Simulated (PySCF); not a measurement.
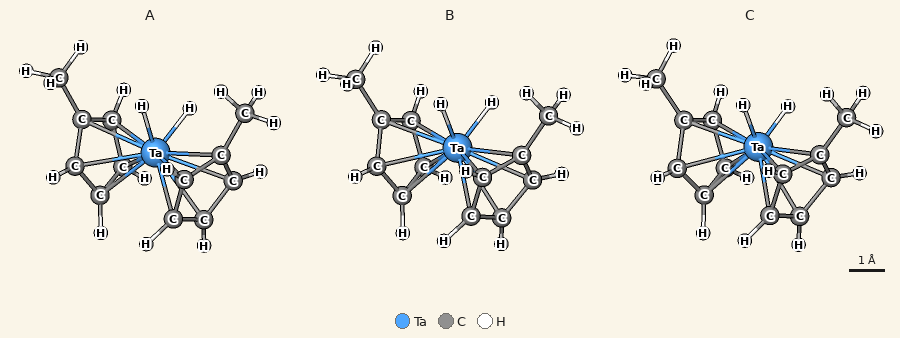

3 geometries from one relaxation of C12H16Ta (multiplicity 2), in shuffled order. Style: ball-and-stick. Shown at a tilt.

The start comes from GFN1-xTB. Its atoms were then displaced at random by about 0.03 Å.

Level of theory: PySCF, PBE0-D3(BJ)/def2-SVP geometry optimisation, gas phase. 

Order the frames from highest to lowest energy.

Answer. C, B, A. They are steps 0, 2, 33, at +45.3 kcal/mol, +3.36 kcal/mol relative to the last. Over 33 geometry steps the energy falls by 45.3 kcal/mol. The largest moves after the best rigid fit, 0.25 Å, are those of H atoms. By element the largest moves are H 0.25 Å, Ta 0.18 Å, C 0.18 Å. Some distances before and after: H–Ta 1.607 → 1.775 Å, C–Ta 2.300 → 2.413 Å, C–C 1.517 → 1.417 Å, C–H 0.997 → 1.089 Å. Bond angles that change, for instance: Ta–C–H 132.2° → 120.4°, C–C–H 134.2° → 125.4°, Ta–C–H 127.9° → 119.5°. Cost: 2 h on 1 thread of Arm Neoverse N1, on a shared host.
